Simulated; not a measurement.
# SiNH (singlet): trial inputs and their diagnosis at distance N2–H3 = 1.075 Å

3 inputs are run for SiNH (singlet) as typed; the log has to tell whether the result can be used and what must change.

Method: the settings change from run to run; program: unnamed code, Gaussian basis.

16 further runs of the same task are left out: 12 that didn't finish, 4 set aside as unsound or not needed.

### 1 What is computed

The geometry derives from a PBE0/def2-TZVP stationary point (not a proven minimum). One bond is set to the value named and the two fragments are kept rigid.

3 atoms, charge 0, spin multiplicity 1.

Atoms are counted from 1 here; the program's logs count them from 0.

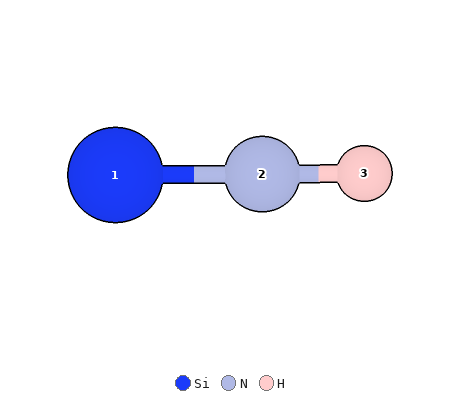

The geometry (silicon blue, nitrogen light blue, hydrogen pink); atoms are numbered from 1 in the order of the file.

As a file:

```xyz
3

Si    0.0000    0.0000    1.3888
N     0.0000    0.0000   -0.1569
H     0.0000    0.0000   -1.2319
```

### 2 Input 1

in.yaml reads:

```yaml
crystal:
  periodic: [false, false, false]
  atoms:
    - {symbol: Si, position_ang: [0.000000, 0.000000, 1.388758]}
    - {symbol: N, position_ang: [0.000000, 0.000000, -0.156879]}
    - {symbol: H, position_ang: [0.000000, 0.000000, -1.231879]}
basis:
  gaussian: {orbitals: "6-31G*"}
magnetization: {spin_polarized: false}
hamiltonian: {xc: {name: r2SCAN}}
correlation: {method: caspt2, electrons: outside_noble_gas}
scf: {lower_state_search: off}
```

Command:

```
$ dft run in.yaml --threads 1 --pin off --events-out ev --progress --plain --max-ram 2393MiB
```

Output:

```text
Error: YAML parse error: error: line 11 column 23: unknown variant `caspt2`, expected one of mp2, rpa, ccsd, ccsd_t, bccd, bccd_t, ccsdt, ccsdt_q, ccsdt_q_b, ccsdtq, fci, sc_nevpt2, fic_nevpt4_sd, fic_mrcisd_q, fic_mrcisd_q_relaxed
  --> <input>:11:23
   |
 9 | magnetization: {spin_polarized: false}
10 | hamiltonian: {xc: {name: r2SCAN}}
11 | correlation: {method: caspt2, electrons: outside_noble_gas}
   |                       ^ unknown variant `caspt2`, expected one of mp2, rpa, ccsd, ccsd_t, bccd, bccd_t, ccsdt, ccsdt_q, ccsdt_q_b, ccsdtq, fci, sc_nevpt2, fic_nevpt4_sd, fic_mrcisd_q, fic_mrcisd_q_relaxed
12 | scf: {lower_state_search: off}
   |
```

Run time: 0.03 s. Hardware: 1 thread of Arm Neoverse V1, shared host.

Diagnosis: The run was refused. The method's name isn't one that the program knows. Fix: name one from the list in the message.

### 3 Input 2

in.yaml reads:

```yaml
crystal:
  periodic: [false, false, false]
  atoms:
    - {symbol: Si, position_ang: [0.000000, 0.000000, 1.388758]}
    - {symbol: N, position_ang: [0.000000, 0.000000, -0.156879]}
    - {symbol: H, position_ang: [0.000000, 0.000000, -1.231879]}
basis:
  gaussian: {orbitals: 6-31G}
correlation: {method: sc_nevpt2, electrons: outside_noble_gas, active_space: {window: {electrons: 2, orbitals: 2}, states: [{multiplicity: 1, weights: [1, 1]}], root: 2}}
```

The command is unchanged.

Output:

```text
Error: the active space averages no state 2, counted from zero
```

Run time: 0.03 s. Hardware: 1 thread of Arm Neoverse V1, shared host.

Diagnosis: The run was refused. The root asked for lies beyond the states averaged. Cure: average more states or name a lower root.

### 4 Input 3

in.yaml reads:

```yaml
crystal:
  periodic: [false, false, false]
  atoms:
    - {symbol: Si, position_ang: [0.000000, 0.000000, 1.388758]}
    - {symbol: N, position_ang: [0.000000, 0.000000, -0.156879]}
    - {symbol: H, position_ang: [0.000000, 0.000000, -1.231879]}
basis:
  gaussian: {orbitals: 6-31G}
magnetization: {spin_polarized: false}
correlation: {method: full_ci, electrons: valence}
```

Launched as before.

Output:

```text
Error: YAML parse error: error: line 10 column 23: unknown variant `full_ci`, expected one of mp2, rpa, ccsd, ccsd_t, bccd, bccd_t, ccsdt, ccsdt_q, ccsdt_q_b, ccsdtq, fci, sc_nevpt2, fic_nevpt4_sd, fic_mrcisd_q, fic_mrcisd_q_relaxed
  --> <input>:10:23
   |
 8 |   gaussian: {orbitals: 6-31G}
 9 | magnetization: {spin_polarized: false}
10 | correlation: {method: full_ci, electrons: valence}
   |                       ^ unknown variant `full_ci`, expected one of mp2, rpa, ccsd, ccsd_t, bccd, bccd_t, ccsdt, ccsdt_q, ccsdt_q_b, ccsdtq, fci, sc_nevpt2, fic_nevpt4_sd, fic_mrcisd_q, fic_mrcisd_q_relaxed
```

Wall time 0.03 s (1 thread of Arm Neoverse V1, shared host).

**Diagnosis.** The run was refused. The method's name isn't one that the program knows. To mend it, name one from the list in the message.

### 5 Summary

```tsv
input	level	ended	cause	time
1	'caspt2'/6-31G*	refused	the method's name isn't one that the program knows	0.03 s
2	NEVPT2(2,2)/6-31G	refused	the root asked for lies beyond the states averaged	0.03 s
3	'full_ci'/6-31G	refused	the method's name isn't one that the program knows	0.03 s
```

3 refused.
